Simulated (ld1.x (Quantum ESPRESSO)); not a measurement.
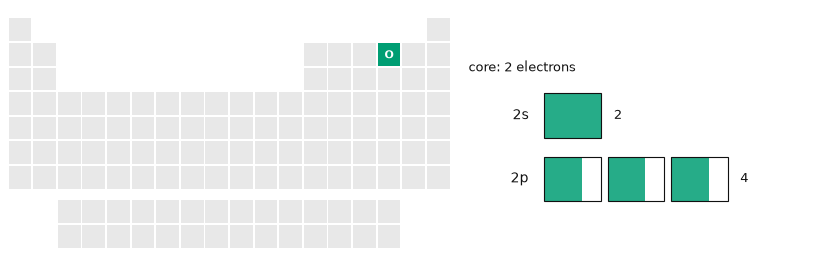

Fig. 1: Left, the place of oxygen in the periodic table; right, the valence shells of the reference configuration: a box for each of the 2l + 1 orbitals, shaded by the share of the shell that is filled, with the electron count at the right.

# O: pseudopotential generation (part 1 of 2)

Oxygen (O, Z = 8), core [He], reference valence 2s2 2p4, valence charge 6. Computed at this level: ultrasoft potential, LDA (PZ), scalar-relativistic, made with ld1.x (Quantum ESPRESSO) 7.5.

Input:
```
 &input
   title='O', zed=8., rel=1, dft='PZ', iswitch=3,
   config='[He] 2s2 2p4',
   nld=2, rlderiv=2.95, eminld=-4.0, emaxld=5.0, deld=0.02
 /
 &inputp
   pseudotype=3, tm=.true., lloc=-1, rcloc=1.30,
   nlcc=.true., new_core_ps=.true., rcore=0.80,
   which_augfun='PSQ', rmatch_augfun=0.74,
   file_pseudopw='O.UPF', file_wfcaegen='ae.wfc', file_wfcncgen='nc.wfc', file_beta='beta', file_chi='chi', file_wfcusgen='us.wfc'
 /
4
2S  1  0   2.00   0.00  1.02  1.24  0.0
2S  1  0   0.00  -1.30  1.02  1.24  0.0
2P  2  1   4.00   0.00  2.04  2.70  0.0
2P  2  1   0.00   0.95  2.04  2.70  0.0
 &test
   configts(1)='2s2 2p4'
 /
```

Input of the test run:
```
 &input
   title='O', zed=8., rel=1, dft='PZ', iswitch=2,
   config='[He] 2s2 2p4'
 /
 &test
   file_pseudo='O.UPF', nconf=10,
   configts(1)='2s2 2p4',
   configts(2)='2s2 2p3',
   configts(3)='2s2 2p2',
   configts(4)='2s2 2p1',
   configts(5)='2s0 2p6',
   configts(6)='2s2 2p4.3',
   configts(7)='2s1 2p5',
   configts(8)='2s1 2p4',
   configts(9)='2s2 2p4', lsdts(9)=1,
   configts(10)='2s2 2p3', lsdts(10)=1
 /
```

Hardware: 1 CPU thread, shared host.

Command:
```bash
ld1.x < O.in > O.out
```

Output:
```
     Program LD1 v.7.5
     --------------------------- All-electron run ----------------------------

     O
     scalar relativistic calculation

     atomic number is  8.00
     dft =PZ   lsd =0 sic =0 latt =0  beta=0.20 tr2=1.0E-14
     Exchange-correlation= PZ
                           (   1   1   0   0   0   0   0)
     mesh =1095 r(mesh) =  99.04343 a.u. xmin = -7.00 dx = 0.01250
     1 Ry =  13.60569312 eV, c = 137.03599908

     n l     nl                  e(Ry)          e(Ha)          e(eV)
     1 0     1S 1( 2.00)       -37.5495       -18.7748      -510.8874
     2 0     2S 1( 2.00)        -1.7458        -0.8729       -23.7531
     2 1     2P 1( 4.00)        -0.6761        -0.3380        -9.1985

     final scf error:  3.1E-15 reached in  28 iterations

     Etot =    -149.049789 Ry,     -74.524894 Ha,   -2027.925687 eV

     Ekin =     148.542013 Ry,      74.271007 Ha,    2021.017051 eV
     Encl =    -354.748318 Ry,    -177.374159 Ha,   -4826.596752 eV
     Eh   =      72.697341 Ry,      36.348671 Ha,     989.097716 eV
     Exc  =     -15.540825 Ry,      -7.770413 Ha,    -211.443701 eV

     normalization and overlap integrals

     s(1S/1S) =  1.000000  <r> =   0.2007  <r2> =    0.0544  r(max) =   0.1298
     s(2S/2S) =  1.000000  <r> =   1.1473  <r2> =    1.6045  r(max) =   0.8786
     s(2P/2P) =  1.000000  <r> =   1.2645  <r2> =    2.1318  r(max) =   0.8151

     ------------------------ End of All-electron run ------------------------

     --------------------- Generating US pseudopotential ---------------------

      Generating local potential from pseudized AE potential:
      Matching radius rcloc =   1.3000

      Local pseudo, rcloc= 1.311 Estimated cut-off energy=    14.30 Ry

      Computing core charge for nlcc:

       r > 0.80 : true rho core
      Core charge pseudized with two Bessel functions
      Integrated core pseudo-charge :   0.10
      Wfc-us  2S rcutus= 1.247  Estimated cut-off energy=    30.75 Ry
      Wfc-us  2S rcutus= 1.247  Estimated cut-off energy=    32.12 Ry
      Wfc-us  2P rcutus= 2.706  Estimated cut-off energy=    11.34 Ry
      Wfc-us  2P rcutus= 2.706  Estimated cut-off energy=     9.76 Ry

     Q pseudized with Bessel functions
     Expected ecutrho=     424.4406 due to l1=  1   l2=  1

     ------------------- End of pseudopotential generation -------------------

     --------------------------- All-electron run ----------------------------

     O
     scalar relativistic calculation

     atomic number is  8.00
     dft =PZ   lsd =0 sic =0 latt =0  beta=0.20 tr2=1.0E-14
     Exchange-correlation= PZ
                           (   1   1   0   0   0   0   0)
     mesh =1095 r(mesh) =  99.04343 a.u. xmin = -7.00 dx = 0.01250
     1 Ry =  13.60569312 eV, c = 137.03599908

     n l     nl                  e(Ry)          e(Ha)          e(eV)
     1 0     1S 1( 2.00)       -37.5495       -18.7748      -510.8874
     2 0     2S 1( 2.00)        -1.7458        -0.8729       -23.7531
     2 1     2P 1( 4.00)        -0.6761        -0.3380        -9.1985

     final scf error:  3.1E-15 reached in  28 iterations

     Etot =    -149.049789 Ry,     -74.524894 Ha,   -2027.925687 eV

     Ekin =     148.542013 Ry,      74.271007 Ha,    2021.017051 eV
     Encl =    -354.748318 Ry,    -177.374159 Ha,   -4826.596752 eV
     Eh   =      72.697341 Ry,      36.348671 Ha,     989.097716 eV
     Exc  =     -15.540825 Ry,      -7.770413 Ha,    -211.443701 eV

     normalization and overlap integrals

     s(1S/1S) =  1.000000  <r> =   0.2007  <r2> =    0.0544  r(max) =   0.1298
     s(2S/2S) =  1.000000  <r> =   1.1473  <r2> =    1.6045  r(max) =   0.8786
     s(2P/2P) =  1.000000  <r> =   1.2645  <r2> =    2.1318  r(max) =   0.8151

     ------------------------ End of All-electron run ------------------------

     Computing logarithmic derivative in   2.93535
     Computing logarithmic derivative in   2.93535
     Computing the partial wave expansion
     R is outside the sphere for l=    0 j= 0.00
     R is outside the sphere for l=    0 j= 0.00
     R is outside the sphere for l=    1 j= 0.00
     R is outside the sphere for l=    1 j= 0.00

     ---------------------- Testing the pseudopotential ----------------------

     O
     scalar relativistic calculation

     atomic number is  8.00   valence charge is  6.00
     dft =PZ   lsd =0 sic =0 latt =0  beta=0.20 tr2=1.0E-14
     mesh =1095 r(mesh) =  99.04343 xmin = -7.00 dx = 0.01250

     n l     nl             e AE (Ry)        e PS (Ry)    De AE-PS (Ry)
     1 0     2S   1( 2.00)       -1.74582       -1.74582        0.00001
     2 1     2P   1( 4.00)       -0.67608       -0.67608        0.00000

     eps = 7.8E-15  iter =  3

     Etot =    -149.049789 Ry,     -74.524894 Ha,   -2027.925687 eV
     Etotps =   -31.660799 Ry,     -15.830400 Ha,    -430.767117 eV

     Ekin =       6.393896 Ry,       3.196948 Ha,      86.993393 eV
     Encl =     -68.349538 Ry,     -34.174769 Ha,    -929.942836 eV
     Ehrt =      27.280288 Ry,      13.640144 Ha,     371.167229 eV
     Ecxc =      -6.503427 Ry,      -3.251714 Ha,     -88.483633 eV
     (Ecc =      -0.074142 Ry,      -0.037071 Ha,      -1.008758 eV)
     Epseu=       9.517981 Ry,       4.758991 Ha,     129.498730 eV

     ---------------------- End of pseudopotential test ----------------------
```

Output of the test run (extracts):
```
     ---------------------- Testing the pseudopotential ----------------------

     O
     scalar relativistic calculation

     atomic number is  8.00   valence charge is  6.00
     dft =PZ   lsd =0 sic =0 latt =0  beta=0.20 tr2=1.0E-14
     mesh =1095 r(mesh) =  99.04343 xmin = -7.00 dx = 0.01250

     n l     nl             e AE (Ry)        e PS (Ry)    De AE-PS (Ry)
     1 0     2S   1( 2.00)       -1.74582       -1.74582        0.00001
     2 1     2P   1( 4.00)       -0.67608       -0.67608        0.00000

     eps = 7.8E-15  iter =  3

     Etot =    -149.049789 Ry,     -74.524894 Ha,   -2027.925687 eV
     Etotps =   -31.660799 Ry,     -15.830400 Ha,    -430.767117 eV

     Ekin =       6.393896 Ry,       3.196948 Ha,      86.993393 eV
     Encl =     -68.349538 Ry,     -34.174769 Ha,    -929.942836 eV
     Ehrt =      27.280288 Ry,      13.640144 Ha,     371.167229 eV
     Ecxc =      -6.503427 Ry,      -3.251714 Ha,     -88.483633 eV
     (Ecc =      -0.074142 Ry,      -0.037071 Ha,      -1.008758 eV)
     Epseu=       9.517981 Ry,       4.758991 Ha,     129.498730 eV

     ---------------------- End of pseudopotential test ----------------------

     ---------------------- Testing the pseudopotential ----------------------

     O
     scalar relativistic calculation

     atomic number is  8.00   valence charge is  6.00
     dft =PZ   lsd =0 sic =0 latt =0  beta=0.20 tr2=1.0E-14
     mesh =1095 r(mesh) =  99.04343 xmin = -7.00 dx = 0.01250

     n l     nl             e AE (Ry)        e PS (Ry)    De AE-PS (Ry)
     1 0     2S   1( 2.00)       -2.89559       -2.89931        0.00372
     2 1     2P   1( 3.00)       -1.80713       -1.81107        0.00394

     eps = 8.5E-16  iter =  7

     Etot =    -147.830923 Ry,     -73.915462 Ha,   -2011.342178 eV
     Etotps =   -30.440396 Ry,     -15.220198 Ha,    -414.162691 eV
     dEtot_ae =       1.218865 Ry
     dEtot_ps =       1.220403 Ry,   Delta E=      -0.001537 Ry

     Ekin =       6.069611 Ry,       3.034806 Ha,      82.581270 eV
     Encl =     -60.308595 Ry,     -30.154297 Ha,    -820.540233 eV
     Ehrt =      20.747403 Ry,      10.373701 Ha,     282.282792 eV
     Ecxc =      -5.598559 Ry,      -2.799280 Ha,     -76.172280 eV
     (Ecc =      -0.074142 Ry,      -0.037071 Ha,      -1.008758 eV)
     Epseu=       8.649744 Ry,       4.324872 Ha,     117.685761 eV

     ---------------------- End of pseudopotential test ----------------------

     ---------------------- Testing the pseudopotential ----------------------

     O
     scalar relativistic calculation

     atomic number is  8.00   valence charge is  6.00
     dft =PZ   lsd =0 sic =0 latt =0  beta=0.20 tr2=1.0E-14
     mesh =1095 r(mesh) =  99.04343 xmin = -7.00 dx = 0.01250

     n l     nl             e AE (Ry)        e PS (Ry)    De AE-PS (Ry)
     1 0     2S   1( 2.00)       -4.26417       -4.27604        0.01188  !
     2 1     2P   1( 2.00)       -3.18620       -3.19581        0.00961  !

     eps = 5.8E-16  iter =  7

     Etot =    -145.353407 Ry,     -72.676704 Ha,   -1977.633852 eV
     Etotps =   -27.955578 Ry,     -13.977789 Ha,    -380.355013 eV
     dEtot_ae =       3.696382 Ry
     dEtot_ps =       3.705221 Ry,   Delta E=      -0.008840 Ry

     Ekin =       5.940864 Ry,       2.970432 Ha,      80.829579 eV
     Encl =     -50.331473 Ry,     -25.165736 Ha,    -684.794570 eV
     Ehrt =      14.214093 Ry,       7.107047 Ha,     193.392592 eV
     Ecxc =      -4.492365 Ry,      -2.246182 Ha,     -61.121736 eV
     (Ecc =      -0.074142 Ry,      -0.037071 Ha,      -1.008758 eV)
     Epseu=       6.713302 Ry,       3.356651 Ha,      91.339122 eV

     ---------------------- End of pseudopotential test ----------------------

     ---------------------- Testing the pseudopotential ----------------------

     O
     scalar relativistic calculation

     atomic number is  8.00   valence charge is  6.00
     dft =PZ   lsd =0 sic =0 latt =0  beta=0.20 tr2=1.0E-14
     mesh =1095 r(mesh) =  99.04343 xmin = -7.00 dx = 0.01250

     n l     nl             e AE (Ry)        e PS (Ry)    De AE-PS (Ry)
     1 0     2S   1( 2.00)       -5.81386       -5.82573        0.01187  !
     2 1     2P   1( 1.00)       -4.78017       -4.77566       -0.00451

     eps = 6.7E-17  iter =  7

     Etot =    -141.387157 Ry,     -70.693579 Ha,   -1923.670271 eV
     Etotps =   -23.983601 Ry,     -11.991801 Ha,    -326.313521 eV
     dEtot_ae =       7.662632 Ry
     dEtot_ps =       7.677198 Ry,   Delta E=      -0.014566 Ry

     Ekin =       6.087671 Ry,       3.043835 Ha,      82.826980 eV
     Encl =     -38.858339 Ry,     -19.429170 Ha,    -528.694642 eV
     Ehrt =       8.391145 Ry,       4.195572 Ha,     114.167340 eV
     Ecxc =      -3.272707 Ry,      -1.636354 Ha,     -44.527452 eV
     (Ecc =      -0.074142 Ry,      -0.037071 Ha,      -1.008758 eV)
     Epseu=       3.668630 Ry,       1.834315 Ha,      49.914253 eV

     ---------------------- End of pseudopotential test ----------------------

     ---------------------- Testing the pseudopotential ----------------------

     O
     scalar relativistic calculation

     atomic number is  8.00   valence charge is  6.00
     dft =PZ   lsd =0 sic =0 latt =0  beta=0.20 tr2=1.0E-14
     mesh =1095 r(mesh) =  99.04343 xmin = -7.00 dx = 0.01250

     n l     nl             e AE (Ry)        e PS (Ry)    De AE-PS (Ry)
     1 0     2S   1( 0.00)       -1.81159       -1.80970       -0.00189
     2 1     2P   1( 6.00)       -0.73313       -0.73254       -0.00059

     eps = 3.9E-16  iter =  9

     Etot =    -146.901590 Ry,     -73.450795 Ha,   -1998.697947 eV
     Etotps =   -29.513940 Ry,     -14.756970 Ha,    -401.557615 eV
     dEtot_ae =       2.148199 Ry
     dEtot_ps =       2.146859 Ry,   Delta E=       0.001340 Ry

     Ekin =       3.545093 Ry,       1.772547 Ha,      48.233448 eV
     Encl =     -68.088929 Ry,     -34.044464 Ha,    -926.397071 eV
     Ehrt =      26.904213 Ry,      13.452106 Ha,     366.050463 eV
     Ecxc =      -6.430964 Ry,      -3.215482 Ha,     -87.497722 eV
     (Ecc =      -0.074142 Ry,      -0.037071 Ha,      -1.008758 eV)
     Epseu=      14.556647 Ry,       7.278323 Ha,     198.053267 eV

     ---------------------- End of pseudopotential test ----------------------

     ---------------------- Testing the pseudopotential ----------------------

     O
     scalar relativistic calculation

     atomic number is  8.00   valence charge is  6.00
     dft =PZ   lsd =0 sic =0 latt =0  beta=0.20 tr2=1.0E-14
     mesh =1095 r(mesh) =  99.04343 xmin = -7.00 dx = 0.01250

     n l     nl             e AE (Ry)        e PS (Ry)    De AE-PS (Ry)
     1 0     2S   1( 2.00)       -1.45416       -1.45412       -0.00005
     2 1     2P   1( 4.30)       -0.39424       -0.39415       -0.00009

     eps = 2.5E-15  iter = 10

     Etot =    -149.209566 Ry,     -74.604783 Ha,   -2030.099569 eV
     Etotps =   -31.820564 Ry,     -15.910282 Ha,    -432.940829 eV
     dEtot_ae =      -0.159777 Ry
     dEtot_ps =      -0.159765 Ry,   Delta E=      -0.000012 Ry

     Ekin =       6.497825 Ry,       3.248912 Ha,      88.407407 eV
     Encl =     -70.302832 Ry,     -35.151416 Ha,    -956.518763 eV
     Ehrt =      29.099445 Ry,      14.549722 Ha,     395.918115 eV
     Ecxc =      -6.720943 Ry,      -3.360472 Ha,     -91.443093 eV
     (Ecc =      -0.074142 Ry,      -0.037071 Ha,      -1.008758 eV)
     Epseu=       9.605942 Ry,       4.802971 Ha,     130.695504 eV

     ---------------------- End of pseudopotential test ----------------------
```

(Continued in part 2.) Outcome of the run: generated.

Run time: the calculation behind this took 1.4 s (wall time) on one thread (processor not recorded).
